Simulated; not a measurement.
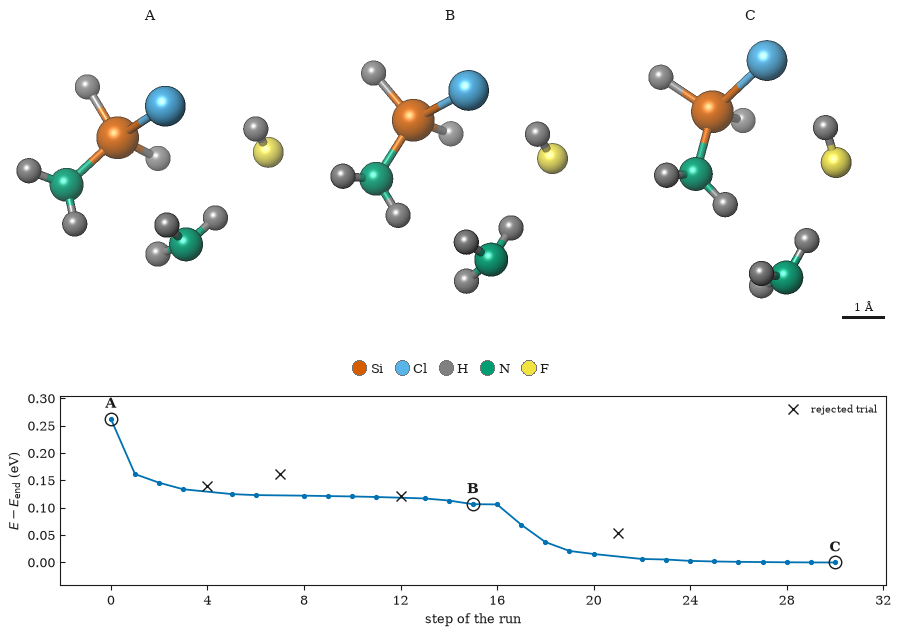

Frames of a relaxation of SiN2H8ClF, marked on the history of the run. The picture is a ball-and-stick view, seen at a tilt.

The run was meant to prepare an end point of a later path (reaction) calculation, from a guessed geometry; whether the relaxed structure still is that end point isn't judged here.

The calculation used RKS PBE0-D4/def2-SVP. Settings: no spin polarisation; force threshold 0.03 eV/Å; at most 50 steps.

**What happens along the run?**

The Cl atom moves most after the best rigid fit: 1.35 Å. Largest moves by element: Cl 1.35 Å, H 1.31 Å, F 1.02 Å, N 0.80 Å, Si 0.71 Å. Among the contacts that change: F–H 0.911 → 0.936 Å, N–Si 1.708 → 1.701 Å, Cl–Si 2.123 → 2.129 Å. Among the angles between lasting bonds that change: H–Si–N 105.6° → 109.3°, H–Si–N 114.5° → 111.1°, Si–N–H 123.5° → 120.9°. Over 26 accepted moves (30 points after the start) the energy falls by 0.263 eV. The largest force component goes from 0.94 to 0.022 eV/Å. The line search rejected the trial steps at points 4, 7, 12, 21 of the run, counted from 0. The forces were under the threshold at step 8 (counted from 0), but the run went on from there. From step 0 to 15: an H atom moves most (0.73 Å), energy −0.156 eV. From step 15 to 30: the Cl atom moves most (0.89 Å), energy −0.107 eV.

| step | E − E(0), eV | largest force component, eV/Å | note |
| --- | --- | --- | --- |
| 0 | 0.0000 | 0.9436 |  |
| 1 | -0.1011 | 0.2965 |  |
| 2 | -0.1169 | 0.7793 |  |
| 3 | -0.1289 | 0.4108 |  |
| 4 | -0.1229 | 0.3677 | rejected |
| 5 | -0.1377 | 0.0703 |  |
| 6 | -0.1395 | 0.1068 |  |
| 7 | -0.1010 | 0.7909 | rejected |
| 8 | -0.1406 | 0.0243 |  |
| 9 | -0.1413 | 0.0340 |  |
| 10 | -0.1420 | 0.0631 |  |
| 11 | -0.1430 | 0.1112 |  |
| 12 | -0.1417 | 0.3899 | rejected |
| 13 | -0.1456 | 0.1024 |  |
| 14 | -0.1495 | 0.1872 |  |
| 15 | -0.1562 | 0.3461 |  |
| 16 | -0.1565 | 1.0362 |  |
| 17 | -0.1936 | 0.4145 |  |
| 18 | -0.2254 | 0.1346 |  |
| 19 | -0.2417 | 0.2459 |  |
| 21 | -0.2088 | 0.6515 | rejected |
| 22 | -0.2564 | 0.1739 |  |
| 23 | -0.2573 | 0.0940 |  |
| 24 | -0.2599 | 0.0644 |  |
| 25 | -0.2609 | 0.0433 |  |
| 26 | -0.2616 | 0.0748 |  |
| 27 | -0.2621 | 0.0885 |  |
| 28 | -0.2624 | 0.0630 |  |
| 29 | -0.2627 | 0.0405 |  |
| 30 | -0.2628 | 0.0221 |  |

The PBE0-D4/def2-SVP relaxation behind this (13 atoms in its input) took 1.7 min of wall time on 2 threads of Intel Xeon Platinum 8488C (Sapphire Rapids), with a peak memory of 0.3 GiB. Command: `dft run input.yaml --threads 2 --pin off --max-ram 3072MiB --backend cpu --events-out ev --progress --plain --runs-dir out`. The host was shared, so the time is rough. The program was a development build.
